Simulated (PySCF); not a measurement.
# Geometry relaxation, with input and output: C4H8O2

C4H8O2, SMILES COCCC=O, computed with PBE0-D3(BJ)/def2-SVP geometry optimisation from a GFN2-xTB Hessian, gas phase (PySCF 2.14.0).

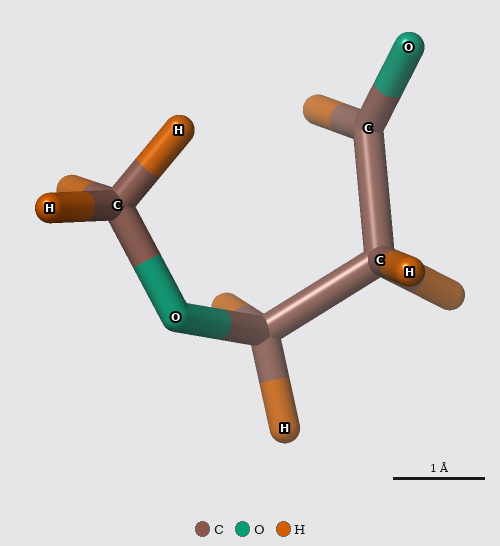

Figure 1. The starting structure (stick view, seen at a tilt).

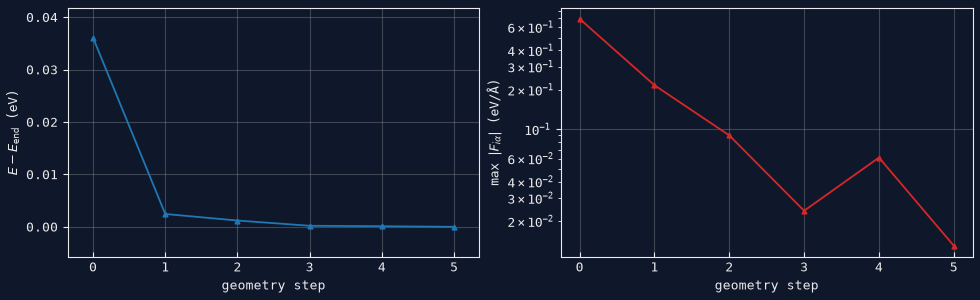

Figure 2. Progress of the relaxation, step by step (steps are counted from 0).

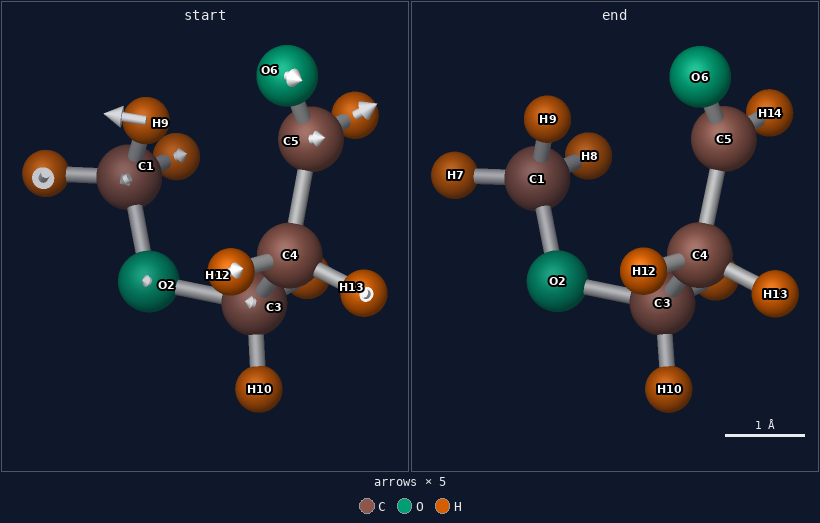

Figure 3. Before (left) and after (right) the relaxation, at one scale (ball-and-stick view, seen at a tilt). The white arrows give the displacements, magnified 5 times. The energy falls by 0.036 eV in 5 geometry steps. The largest force component goes from 0.69 to 0.013 eV/Å. H9 moves most after the best rigid fit: 0.11 Å. By element the largest moves are H 0.11 Å, O 0.06 Å, C 0.04 Å. Distances before and after: C5–H14 1.111 → 1.126 Å, C4–H13 1.093 → 1.107 Å, C1–H7 1.088 → 1.099 Å, C1–H8 1.097 → 1.109 Å. Among the angles that change: C3–C4–C5 113.5° → 115.5°. (Atoms are counted from 1 in the order of the input.)

These pictures come from the run below.

Input file
```
{"job": {"kind": "geom", "xc": "PBE0", "basis": "def2-SVP", "d3": "d3bj", "grid": 1, "maxiter": 40}, "charge": 0, "multiplicity": 1}
C      1.674623    -0.385181     0.475581
O      1.323389     0.338766    -0.676317
C      0.038728     0.068283    -1.169421
C     -1.088490     0.679084    -0.319508
C     -1.364574    -0.081110     0.943361
O     -1.601087     0.404389     2.014060
H      2.699007    -0.104989     0.711909
H      1.623939    -1.466252     0.294675
H      1.028232    -0.138303     1.325478
H      0.020069     0.516948    -2.165638
H     -0.118068    -1.017953    -1.264742
H     -0.859399     1.719678    -0.083811
H     -2.007949     0.648894    -0.910093
H     -1.369098    -1.182727     0.802300
```

The first line tells a small driver script what to run in PySCF; the rest is the geometry in Å.

Launch command:
```bash
OMP_NUM_THREADS=1 python <driver script> task.json out
```

The program's output
```
step      E/eV     max force
  0     -8356.13439   0.8064
  1     -8356.16802   0.2427
  2     -8356.16927   0.0929
  3     -8356.17027   0.0269
  4     -8356.17035   0.0635
  5     -8356.17047   0.0139
```

Trajectory as extended XYZ (Å, eV, eV/Å), 6 frames, from step=0 to step=5
```
14
Properties=species:S:1:pos:R:3:forces:R:3 step=0 energy=-8356.13439
C     1.6746   -0.3852    0.4756   -0.2250   0.4050  -0.6600
O     1.3234    0.3388   -0.6763   -0.1720  -0.1710   0.1180
C     0.0387    0.0683   -1.1694    0.2020   0.4870   0.4720
C    -1.0885    0.6791   -0.3195    0.6950  -0.3570  -0.0570
C    -1.3646   -0.0811    0.9434   -0.1740   0.3040  -0.1160
O    -1.6011    0.4044    2.0141   -0.0250   0.1060   0.2110
H     2.6990   -0.1050    0.7119    0.3330   0.0100   0.1990
H     1.6239   -1.4663    0.2947    0.0160  -0.3500   0.0120
H     1.0282   -0.1383    1.3255   -0.0540   0.0360   0.3260
H     0.0201    0.5169   -2.1656   -0.1210  -0.0120  -0.2570
H    -0.1181   -1.0180   -1.2647   -0.0690  -0.2840  -0.1280
H    -0.8594    1.7197   -0.0838   -0.0290   0.3130   0.0740
H    -2.0079    0.6489   -0.9101   -0.3610  -0.0110  -0.2030
H    -1.3691   -1.1827    0.8023   -0.0150  -0.4760   0.0100
14
Properties=species:S:1:pos:R:3:forces:R:3 step=1 energy=-8356.16802
C     1.7052   -0.3742    0.4602    0.0900  -0.0610   0.2170
O     1.3312    0.3603   -0.6640   -0.0030   0.0080   0.0120
C     0.0551    0.0873   -1.1527   -0.0650  -0.1030  -0.1220
C    -1.0851    0.6666   -0.3192   -0.0720   0.1060  -0.0030
C    -1.4140   -0.0838    0.9409    0.0820  -0.1070   0.0320
O    -1.6675    0.4185    2.0018   -0.0240   0.0220  -0.0070
H     2.7732   -0.1724    0.6565   -0.1750  -0.0260  -0.0510
H     1.5809   -1.4681    0.3004    0.0110   0.1290   0.0190
H     1.1381   -0.0921    1.3756    0.0810  -0.0440  -0.1750
H     0.0125    0.5252   -2.1629    0.0150  -0.0130   0.0610
H    -0.0958   -1.0111   -1.2724    0.0210   0.0840   0.0120
H    -0.9009    1.7252   -0.0725   -0.0200  -0.0580  -0.0150
H    -2.0072    0.6231   -0.9339    0.0810   0.0010   0.0260
H    -1.4264   -1.2051    0.8201   -0.0250   0.0620  -0.0060
14
Properties=species:S:1:pos:R:3:forces:R:3 step=2 energy=-8356.16927
C     1.7076   -0.3827    0.4568   -0.0500   0.0000  -0.0460
O     1.3284    0.3564   -0.6644    0.0040  -0.0020   0.0040
C     0.0517    0.0814   -1.1534   -0.0010  -0.0180  -0.0160
C    -1.0829    0.6702   -0.3176   -0.0370   0.0050   0.0000
C    -1.4111   -0.0737    0.9476   -0.0080  -0.0120   0.0130
O    -1.6533    0.4381    2.0073    0.0080  -0.0150  -0.0260
H     2.7472   -0.1251    0.6898    0.0900   0.0220   0.0070
H     1.6512   -1.4728    0.2722   -0.0100  -0.0420  -0.0210
H     1.0977   -0.1559    1.3492   -0.0340   0.0290   0.0570
H     0.0101    0.5174   -2.1629    0.0070  -0.0030   0.0150
H    -0.1007   -1.0146   -1.2683    0.0030   0.0130   0.0020
H    -0.8937    1.7276   -0.0769   -0.0010  -0.0140  -0.0040
H    -2.0042    0.6269   -0.9305    0.0230  -0.0020   0.0130
H    -1.4487   -1.1939    0.8289    0.0060   0.0390   0.0030
14
Properties=species:S:1:pos:R:3:forces:R:3 step=3 energy=-8356.17027
C     1.7037   -0.3811    0.4612    0.0020   0.0140  -0.0170
O     1.3286    0.3576   -0.6617   -0.0040  -0.0020  -0.0020
C     0.0528    0.0849   -1.1551    0.0050   0.0110   0.0240
C    -1.0856    0.6677   -0.3193    0.0180  -0.0060  -0.0040
C    -1.4062   -0.0780    0.9464   -0.0120   0.0170  -0.0060
O    -1.6533    0.4320    2.0054    0.0040  -0.0020   0.0020
H     2.7563   -0.1495    0.6751    0.0040  -0.0040   0.0000
H     1.6141   -1.4714    0.2855   -0.0030  -0.0120   0.0030
H     1.1129   -0.1269    1.3612   -0.0030   0.0040   0.0140
H     0.0151    0.5275   -2.1610   -0.0050   0.0020  -0.0130
H    -0.0981   -1.0100   -1.2762    0.0000  -0.0080  -0.0020
H    -0.9030    1.7261   -0.0796   -0.0020   0.0000   0.0000
H    -2.0054    0.6173   -0.9318   -0.0060  -0.0010  -0.0020
H    -1.4325   -1.1966    0.8277    0.0010  -0.0140   0.0040
14
Properties=species:S:1:pos:R:3:forces:R:3 step=4 energy=-8356.17035
C     1.7017   -0.3754    0.4640    0.0250  -0.0150   0.0310
O     1.3307    0.3560   -0.6648    0.0000   0.0010   0.0000
C     0.0540    0.0862   -1.1565    0.0020   0.0030  -0.0020
C    -1.0840    0.6659   -0.3187    0.0050  -0.0070   0.0000
C    -1.4061   -0.0853    0.9433    0.0060  -0.0020  -0.0070
O    -1.6559    0.4196    2.0039   -0.0040   0.0090   0.0130
H     2.7651   -0.1689    0.6593   -0.0610  -0.0170  -0.0050
H     1.5801   -1.4672    0.3053    0.0080   0.0480   0.0160
H     1.1296   -0.0914    1.3697    0.0300  -0.0160  -0.0410
H     0.0153    0.5313   -2.1617   -0.0020  -0.0020  -0.0010
H    -0.0971   -1.0085   -1.2808   -0.0010  -0.0020   0.0010
H    -0.9021    1.7231   -0.0745    0.0000   0.0070   0.0010
H    -2.0036    0.6179   -0.9318   -0.0060   0.0000  -0.0040
H    -1.4285   -1.2039    0.8211   -0.0020  -0.0070  -0.0020
14
Properties=species:S:1:pos:R:3:forces:R:3 step=5 energy=-8356.17047
C     1.7025   -0.3768    0.4629    0.0060   0.0000   0.0090
O     1.3303    0.3563   -0.6645    0.0010   0.0010   0.0000
C     0.0538    0.0857   -1.1560   -0.0010  -0.0020  -0.0020
C    -1.0840    0.6663   -0.3187    0.0010   0.0000   0.0000
C    -1.4065   -0.0833    0.9441    0.0040  -0.0030  -0.0030
O    -1.6541    0.4230    2.0047   -0.0020   0.0040   0.0050
H     2.7617   -0.1627    0.6647   -0.0130  -0.0040  -0.0030
H     1.5913   -1.4677    0.3001    0.0000   0.0080   0.0040
H     1.1247   -0.1020    1.3662    0.0070  -0.0020  -0.0090
H     0.0147    0.5297   -2.1617    0.0000  -0.0010   0.0000
H    -0.0975   -1.0092   -1.2793    0.0000   0.0000   0.0010
H    -0.9017    1.7240   -0.0755    0.0000   0.0010   0.0000
H    -2.0039    0.6183   -0.9318   -0.0010   0.0000  -0.0010
H    -1.4319   -1.2020    0.8226   -0.0010  -0.0020   0.0000
```

Results in brief

- outcome: converged
- total energy: −307.083603 hartree
- hardware: 1 CPU thread, shared host
- wall time: 33 s
- peak memory: 0.48 GiB

Hardware: one thread of Arm Neoverse V2. The machine was shared with other jobs.
